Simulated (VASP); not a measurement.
## InP (F-43m) under a change of volume

Wanted: the response of InP to a change of volume, as a table, with a fit that predicts a row left out.

Main program and level: VASP 6.6.1; LDA; plane waves and PAW (In_d, P), in the first sound run; inputs show where later runs differ.

### 1. The starting structure

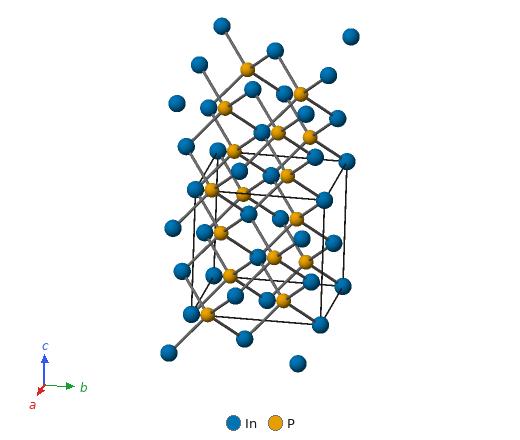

The starting structure, seen slightly off an axis (indium blue, phosphorus orange). 2×1×2 cells are drawn. This picture shows the conventional cell, with its axes. Bonds to atoms that aren't drawn are left out. Some periodic images of atoms are drawn too.

Structure file:

```xyz
2
Lattice="0.0000 2.9345 2.9345 2.9345 0.0000 2.9345 2.9345 2.9345 0.0000" Properties=species:S:1:pos:R:3 pbc="T T T"
In    0.0000    0.0000    0.0000
P     1.4672    1.4672    1.4672
```

### 2. Relax the crystal, LDA

The series starts from the cell that this level prefers, so that zero strain is near zero stress.

This step took 2 runs in a row; the last is shown.

Level: LDA; plane waves and PAW (In_d, P).

Contents of INCAR:

```
SYSTEM = InP
PREC = Accurate
ENCUT = 450
EDIFF = 1E-07
NELM = 120
ISMEAR = 0
SIGMA = 0.02
LREAL = .FALSE.
ALGO = Normal
GGA = CA
NBANDS = 15
LASPH = .TRUE.
LORBIT = 11
LWAVE = .FALSE.
LCHARG = .FALSE.
KPAR = 12
IBRION = 2
NSW = 40
ISIF = 3
EDIFFG = -0.005
POTIM = 0.4
```

Contents of POSCAR:

```
InP
1.0
    0.0000000000      2.9143007956      2.9143007956
    2.9143007956      0.0000000000      2.9143007956
    2.9143007956      2.9143007956      0.0000000000
In P
1 1
Direct
    0.0000000000      0.0000000000      0.0000000000
    0.2500000000      0.2500000000      0.2500000000
```

Contents of KPOINTS:

```
Automatic mesh
0
Gamma
9 9 9
0 0 0
```

The projector-augmented-wave data sets are In_d and P (LDA family, release 64).

Started as:

```sh
mpirun -np 12 vasp_std
```

The program printed:

```text
[banner, memory and clock lines left out]
running   12 mpi-ranks, on    1 nodes
[...]
|                                                                             |
|           W    W    AA    RRRRR   N    N  II  N    N   GGGG   !!!           |
|           W    W   A  A   R    R  NN   N  II  NN   N  G    G  !!!           |
|           W    W  A    A  R    R  N N  N  II  N N  N  G       !!!           |
|           W WW W  AAAAAA  RRRRR   N  N N  II  N  N N  G  GGG   !            |
|           WW  WW  A    A  R   R   N   NN  II  N   NN  G    G                |
|           W    W  A    A  R    R  N    N  II  N    N   GGGG   !!!           |
|                                                                             |
|     For optimal performance we recommend to set                             |
|       NCORE = 2 up to number-of-cores-per-socket                            |
|     NCORE specifies how many cores store one orbital (NPAR=cpu/NCORE).      |
|     This setting can greatly improve the performance of VASP for DFT.       |
[...]
|     Unfortunately you need to use the default for GW and RPA                |
|     calculations (for HF NCORE is supported but not extensively tested      |
|     yet).                                                                   |
|                                                                             |

 LDA part: xc-table for (Slater(with rela. corr.)+CA(PZ))
 , standard interpolation
 POSCAR, INCAR and KPOINTS ok, starting setup
[...]
entering main loop
       N       E                     dE             d eps       ncg     rms          rms(c)
DAV:   1     0.105700730422E+03    0.10570E+03   -0.77610E+03  1050   0.123E+03
DAV:   2    -0.282393452334E+01   -0.10852E+03   -0.10462E+03  1134   0.290E+02
DAV:   3    -0.992338063224E+01   -0.70994E+01   -0.70669E+01  1421   0.768E+01
DAV:   4    -0.101084350261E+02   -0.18505E+00   -0.18500E+00  1282   0.134E+01
[...]
DAV:  11    -0.967374252882E+01   -0.35849E-05   -0.30430E-05  1617   0.873E-02    0.675E-02
DAV:  12    -0.967374019585E+01    0.23330E-05   -0.51618E-06  1337   0.205E-02    0.122E-02
DAV:  13    -0.967374017370E+01    0.22153E-07   -0.42627E-07  1302   0.357E-03
   1 F= -.96737402E+01 E0= -.96737402E+01  d E =-.967374E+01
[...]
reached required accuracy - stopping structural energy minimisation
```

The job ended after 2.8 s (12 MPI ranks of Intel Xeon 6975P-C (Granite Rapids), shared host; peak memory 1.9 GiB).

Lines that name or quote the potential files are left out of all logs, and their timing lines are given in words.

OUTCAR, selected parts (step 2):

```text
  Total       -0.0042519     -0.0042519     -0.0042519      0.0000000     -0.0000000      0.0000000
  in kB       -0.1376119     -0.1376119     -0.1376119      0.0000000     -0.0000000      0.0000000
  external PRESSURE =      -0.1376119 kB  Pullay stress =       0.0000000 kB

 POSITION                                       TOTAL-FORCE (eV/Angst)
 -----------------------------------------------------------------------------------
      0.00000      0.00000      0.00000        -0.000000      0.000000      0.000000
      1.45715      1.45715      1.45715         0.000000     -0.000000     -0.000000
 -----------------------------------------------------------------------------------
    total drift:                               -0.000000     -0.000000     -0.000000

  FREE ENERGIE OF THE ION-ELECTRON SYSTEM (eV)
  ---------------------------------------------------
  free  energy   TOTEN  =        -9.6737401737 eV

  energy  without entropy=       -9.6737401737  energy(sigma->0) =       -9.67374017

 reached required accuracy - stopping structural energy minimisation

[... 3 further parts left out ...]
[key lines of the parts left out:]
E-fermi :   5.2894
```

This run gave:

| Property | Result |
| --- | --- |
| energy(sigma→0) of the program | -9.6737 eV |
| stress, compression positive | xx, yy, zz -0.01, -0.01, -0.01 GPa |
| volume | 49.503 Å³ |
| ionic steps | 1 |

### 3. Relax at fixed volume, LDA

One member in full: the volume is scaled by 1.06, and the cell is held.

Level: LDA; plane waves and PAW (In_d, P).

INCAR: that of step 2 with these lines changed.

```diff
@@ -15,7 +15,8 @@
 LCHARG = .FALSE.
-KPAR = 12
+KPAR = 3
 IBRION = 2
 NSW = 40
-ISIF = 3
-EDIFFG = -0.005
+ISIF = 2
+EDIFFG = -0.004
 POTIM = 0.4
+MAXMIX = 40
```

Contents of POSCAR:

```
InP
1.0
    0.0000000000      2.9714584596      2.9714584596
    2.9714584596      0.0000000000      2.9714584596
    2.9714584596      2.9714584596      0.0000000000
In P
1 1
Direct
    0.0000000000      0.0000000000      0.0000000000
    0.2500000000      0.2500000000      0.2500000000
```

KPOINTS is that of step 2.

Started as:

```sh
mpirun -np 3 vasp_std
```

The program printed:

```text
[banner, memory and clock lines left out]
running    3 mpi-ranks, on    1 nodes
[...]
LDA part: xc-table for (Slater(with rela. corr.)+CA(PZ))
 , standard interpolation
 POSCAR, INCAR and KPOINTS ok, starting setup
[...]
entering main loop
       N       E                     dE             d eps       ncg     rms          rms(c)
DAV:   1     0.108475406924E+03    0.10848E+03   -0.77323E+03  1065   0.119E+03
DAV:   2    -0.249618443225E+01   -0.11097E+03   -0.10697E+03  1120   0.289E+02
DAV:   3    -0.984716052302E+01   -0.73510E+01   -0.73152E+01  1372   0.775E+01
DAV:   4    -0.100421090794E+02   -0.19495E+00   -0.19487E+00  1293   0.142E+01
[...]
DAV:  11    -0.963851580991E+01   -0.52357E-05   -0.18204E-05  1645   0.616E-02    0.389E-02
DAV:  12    -0.963851395073E+01    0.18592E-05   -0.43943E-06  1386   0.269E-02    0.103E-02
DAV:  13    -0.963851392090E+01    0.29827E-07   -0.26457E-07  1295   0.328E-03
   1 F= -.96385139E+01 E0= -.96385139E+01  d E =-.963851E+01
[...]
reached required accuracy - stopping structural energy minimisation
```

The job ended after 5 s (3 MPI ranks; peak memory 0.43 GiB).

OUTCAR, selected parts (step 3):

```text
  Total       -1.1896903     -1.1896903     -1.1896903      0.0000000      0.0000000     -0.0000000
  in kB      -36.3249926    -36.3249926    -36.3249926      0.0000000      0.0000000     -0.0000000
  external PRESSURE =     -36.3249926 kB  Pullay stress =       0.0000000 kB

 POSITION                                       TOTAL-FORCE (eV/Angst)
 -----------------------------------------------------------------------------------
      0.00000      0.00000      0.00000        -0.000000     -0.000000     -0.000000
      1.48573      1.48573      1.48573         0.000000      0.000000      0.000000
 -----------------------------------------------------------------------------------
    total drift:                               -0.000000     -0.000000     -0.000000

  FREE ENERGIE OF THE ION-ELECTRON SYSTEM (eV)
  ---------------------------------------------------
  free  energy   TOTEN  =        -9.6385139209 eV

  energy  without entropy=       -9.6385139209  energy(sigma->0) =       -9.63851392

[... 2 parts as in an earlier step ...]

[... 2 further parts left out ...]
[key lines of the parts left out:]
E-fermi :   4.6779
```

Read from the output:

```
energy(sigma→0) of the program : -9.6385 eV
stress, compression positive   : xx, yy, zz -3.63, -3.63, -3.63 GPa
ionic steps                    : 1
```

### 4. Band edges, TB-mBJ with spin-orbit coupling

Short lines in KPOINTS_OPT sample the zone centre along and across the axis, for masses, and the other valleys.

Level: TB-mBJ, spin-orbit coupling; plane waves and PAW (In_d, P).

Contents of INCAR:

```
SYSTEM = InP
PREC = Accurate
ENCUT = 450
EDIFF = 1E-06
NELM = 150
ISMEAR = 0
SIGMA = 0.02
LREAL = .FALSE.
ALGO = Normal
METAGGA = MBJ
LASPH = .TRUE.
LNONCOLLINEAR = .TRUE.
MAGMOM = 0 0 0 0 0 0
NBANDS = 28
GGA_COMPAT = .FALSE.
LSORBIT = .TRUE.
LWAVE = .FALSE.
LCHARG = .FALSE.
KPAR = 3
```

POSCAR is that of step 3.

Contents of KPOINTS:

```
Automatic mesh
0
Gamma
7 7 7
0 0 0
```

Contents of KPOINTS_OPT:

```
Line mode
6
Line-mode
Reciprocal
  0.00000000   0.00000000   0.00000000
  0.02364612   0.02364612   0.00000000

  0.00000000   0.00000000   0.00000000
 -0.00000000  -0.02364612  -0.02364612

  0.31000000   0.31000000   0.00000000
  0.50000000   0.50000000   0.00000000

  0.00000000   0.31000000   0.31000000
  0.00000000   0.50000000   0.50000000

  0.45000000   0.45000000   0.45000000
  0.50000000   0.50000000   0.50000000

  0.45000000   0.00000000   0.00000000
  0.50000000   0.00000000   0.00000000

  0.42500000   0.42500000   0.00000000
  0.42500000   0.44864612   0.02364612

  0.50000000   0.50000000   0.50000000
  0.48327967   0.51672033   0.50000000
```

Started as:

```sh
mpirun -np 3 vasp_ncl
```

The program printed:

```text
[banner, memory and clock lines left out]
running    3 mpi-ranks, on    1 nodes
[...]
|                                                                             |
|               ----> ADVICE to this user running VASP <----                  |
|                                                                             |
|     You enforced a specific xc type in the INCAR file but a different       |
|     [... a line on the potential file left out ...]
|     I HOPE YOU KNOW WHAT YOU ARE DOING!                                     |
|                                                                             |

 LDA part: xc-table for (None), standard interpolation
 POSCAR, INCAR and KPOINTS ok, starting setup
[...]
entering main loop
       N       E                     dE             d eps       ncg     rms          rms(c)
DAV:   1     0.703457270003E+02    0.70346E+02   -0.73838E+03  1680   0.130E+03
DAV:   2    -0.679884548175E+02   -0.13833E+03   -0.13290E+03  1680   0.339E+02
DAV:   3    -0.820904953380E+02   -0.14102E+02   -0.13902E+02  2104   0.124E+02
DAV:   4    -0.826755485340E+02   -0.58505E+00   -0.58340E+00  2016   0.254E+01
[...]
DAV:  28    -0.808822584462E+02    0.53847E-05   -0.20756E-09   912   0.712E-04    0.134E-04
DAV:  29    -0.808822754624E+02   -0.17016E-04   -0.14663E-09   912   0.394E-04    0.783E-05
DAV:  30    -0.808822763960E+02   -0.93361E-06   -0.11107E-09   912   0.457E-04
   1 F= -.80882276E+02 E0= -.80882276E+02  d E =-.295092E-31  mag=    -0.0000    -0.0000    -0.0000
 Start KPOINTS_OPT (optional k-point list driver)
k-point batch [1-30\48]
       N       E                     dE             ncg
DAV:   1     0.204140497348E+04   -0.66201E+04     1680
DAV:   2    -0.214144505131E+04   -0.41829E+04     1692
DAV:   3    -0.264158895710E+04   -0.50014E+03     2088
DAV:   4    -0.266384705595E+04   -0.22258E+02     2060
DAV:   5    -0.266541056744E+04   -0.15635E+01     3236
DAV:   6    -0.266542239570E+04   -0.11828E-01     2404
DAV:   7    -0.266542279819E+04   -0.40249E-03     2976
DAV:   8    -0.266542281115E+04   -0.12958E-04     2512
DAV:   9    -0.266542281157E+04   -0.42187E-06     1452
k-point batch [31-48\48]
       N       E                     dE             ncg
DAV:   1     0.657722262827E+04   -0.74443E+04     1020
DAV:   2     0.410017450915E+04   -0.24770E+04     1016
DAV:   3     0.381773159031E+04   -0.28244E+03     1220
DAV:   4     0.380619308877E+04   -0.11539E+02     1248
DAV:   5     0.380524684208E+04   -0.94625E+00     1936
DAV:   6     0.380523837882E+04   -0.84633E-02     1420
DAV:   7     0.380523794225E+04   -0.43657E-03     1768
DAV:   8     0.380523793155E+04   -0.10699E-04     1500
DAV:   9     0.380523793116E+04   -0.38625E-06      928
```

Wall time 79 s (3 MPI ranks); peak memory 1.1 GiB.

Parts of OUTCAR (step 4):

```text
  LATTYP: Found a face centered cubic cell.
 ALAT       =     5.9429169192

 Subroutine GETGRP returns: Found 24 space group operations
 (whereof 24 operations were pure point group operations)

The static configuration has the point symmetry T_d .

 Found     30 irreducible k-points:

   k-points           NKPTS =     30   k-points in BZ     NKDIM =     30   number of bands    NBANDS=     28

   dimension x,y,z NGX =    30 NGY =   30 NGZ =   30
   dimension x,y,z NGXF=    60 NGYF=   60 NGZF=   60

   ENCUT  =  450.0 eV  33.07 Ry    5.75 a.u.   7.27  7.27  7.27*2*pi/ulx,y,z

   NELECT =      18.0000    total number of electrons

 E-fermi :   4.8808

 k-point     1 :       0.0000    0.0000    0.0000
  band No.  band energies     occupation
    ...
     14       4.6353      1.00000
     15       4.7221      1.00000
     16       4.7221      1.00000
     17       4.7221      1.00000
     18       4.7221      1.00000
     19       6.1271      0.00000
     20       6.1271      0.00000
     21       9.1336      0.00000
     22       9.1336      0.00000
     23       9.5584      0.00000
    ...

 k-point     2 :       0.1429    0.0000    0.0000
  band No.  band energies     occupation
    ...
     14       3.1686      1.00000
     15       4.4639      1.00000
     16       4.4639      1.00000
     17       4.5266      1.00000
     18       4.5372      1.00000
     19       7.0212      0.00000
     20       7.0212      0.00000
     21       9.4450      0.00000
     22       9.4450      0.00000
     23       9.7525      0.00000
    ...

  Total      -70.9376036    -70.9376036    -70.9376036     -0.0000000      0.0000000      0.0000000
  in kB    -2165.9484209  -2165.9484209  -2165.9484209     -0.0000000      0.0000000      0.0000000
  external PRESSURE =   -2165.9484209 kB  Pullay stress =       0.0000000 kB

 POSITION                                       TOTAL-FORCE (eV/Angst)
 -----------------------------------------------------------------------------------
      0.00000      0.00000      0.00000         0.000000      0.000000      0.000000
      1.48573      1.48573      1.48573        -0.000000     -0.000000     -0.000000
 -----------------------------------------------------------------------------------
    total drift:                               -0.000000     -0.000000     -0.000000

  FREE ENERGIE OF THE ION-ELECTRON SYSTEM (eV)
  ---------------------------------------------------
  free  energy   TOTEN  =       -80.8822763960 eV

  energy  without entropy=      -80.8822763960  energy(sigma->0) =      -80.88227640

 Spin-Orbit-Coupling matrix elements
 Ion:    1  E_soc:     -0.0664703
 Ion:    2  E_soc:     -0.0011060

[... 1 part as in an earlier step ...]

[... 7 further parts left out ...]
```

### 5. Band edges, r2SCAN with spin-orbit coupling

Short lines in KPOINTS_OPT sample the zone centre along and across the axis, for masses, and the other valleys.

Level: r2SCAN, spin-orbit coupling; plane waves and PAW (In_d, P).

INCAR: that of step 4 with these lines changed.

```diff
@@ -4,3 +4,3 @@
 EDIFF = 1E-06
-NELM = 150
+NELM = 100
 ISMEAR = 0
@@ -9,3 +9,3 @@
 ALGO = Normal
-METAGGA = MBJ
+METAGGA = R2SCAN
 LASPH = .TRUE.
```

POSCAR is that of step 4.

KPOINTS is that of step 4.

KPOINTS_OPT is that of step 4.

Started as:

```sh
mpirun -np 3 vasp_ncl
```

The program printed:

```text
[banner, memory and clock lines left out]
running    3 mpi-ranks, on    1 nodes
[...]
[... a notice as in an earlier step ...]

 LDA part: xc-table for (None), standard interpolation
 POSCAR, INCAR and KPOINTS ok, starting setup
[...]
entering main loop
       N       E                     dE             d eps       ncg     rms          rms(c)
DAV:   1    -0.263650329319E+03   -0.26365E+03   -0.76655E+03  1680   0.135E+03
DAV:   2    -0.406778995579E+03   -0.14313E+03   -0.13766E+03  1688   0.354E+02
DAV:   3    -0.422097023109E+03   -0.15318E+02   -0.15106E+02  2116   0.131E+02
DAV:   4    -0.422739283661E+03   -0.64226E+00   -0.64032E+00  2004   0.273E+01
[...]
DAV:  12    -0.419213799542E+03   -0.15922E-05   -0.13814E-04  1964   0.180E-01    0.188E-01
DAV:  13    -0.419213805179E+03   -0.56377E-05   -0.11501E-05  1748   0.316E-02    0.613E-02
DAV:  14    -0.419213805161E+03    0.18559E-07   -0.13365E-06  1676   0.101E-02
   1 F= -.41921381E+03 E0= -.41921381E+03  d E =-.283393E-26  mag=    -0.0000    -0.0000    -0.0000
 Start KPOINTS_OPT (optional k-point list driver)
k-point batch [1-30\48]
       N       E                     dE             ncg
DAV:   1     0.201569762713E+04   -0.66458E+04     1680
DAV:   2    -0.230471912834E+04   -0.43204E+04     1696
DAV:   3    -0.280217448972E+04   -0.49746E+03     2132
DAV:   4    -0.282422133770E+04   -0.22047E+02     2032
DAV:   5    -0.282544267679E+04   -0.12213E+01     2788
DAV:   6    -0.282545550331E+04   -0.12827E-01     2204
DAV:   7    -0.282545638210E+04   -0.87879E-03     2788
DAV:   8    -0.282545639705E+04   -0.14947E-04     2056
DAV:   9    -0.282545639761E+04   -0.55960E-06     1428
k-point batch [31-48\48]
       N       E                     dE             ncg
DAV:   1     0.656674341442E+04   -0.74548E+04     1012
DAV:   2     0.399762086951E+04   -0.25691E+04     1028
DAV:   3     0.371398437406E+04   -0.28364E+03     1196
DAV:   4     0.370187300224E+04   -0.12111E+02     1224
DAV:   5     0.370111416749E+04   -0.75883E+00     1676
DAV:   6     0.370110570576E+04   -0.84617E-02     1324
DAV:   7     0.370110516293E+04   -0.54283E-03     1672
DAV:   8     0.370110515386E+04   -0.90719E-05     1260
DAV:   9     0.370110515356E+04   -0.29956E-06      868
```

It took 2.5 min on 3 MPI ranks; peak memory 1 GiB.

Parts of OUTCAR (step 5):

```text
  Total       -0.4735709     -0.4735709     -0.4735709     -0.0000000     -0.0000000     -0.0000000
  in kB      -14.4596101    -14.4596101    -14.4596101     -0.0000000     -0.0000000     -0.0000000
  external PRESSURE =     -14.4596101 kB  Pullay stress =       0.0000000 kB

  FREE ENERGIE OF THE ION-ELECTRON SYSTEM (eV)
  ---------------------------------------------------
  free  energy   TOTEN  =      -419.2138051609 eV

  energy  without entropy=     -419.2138051609  energy(sigma->0) =     -419.21380516

[... 3 parts as in an earlier step ...]

[... 1 further part left out ...]
[key lines of the parts left out:]
E-fermi :   4.7857
```

Read from the output:

```
energy(sigma→0) of the program : -419.2138 eV
stress, compression positive   : xx, yy, zz -1.45, -1.45, -1.45 GPa
```

The run ends at a pressure of -1.45 GPa.

[end of part 1 of 2]

[Lines on the potential files, build, host, timing and source positions are cut from VASP's logs without a mark.]

[Logs are printed without paths, hosts, clocks, repeated set-up lines and the standing remarks that a program may print on its own settings, such as how far it seeks lower states.]

[Hosts, paths, dates, database ids (printed as entryN), source tags and the programs' standing remarks are cut or masked in the printed files.]

[In band tables of VASP the shares of atoms and orbitals are scaled to a sum of 1 inside the atoms' spheres.]
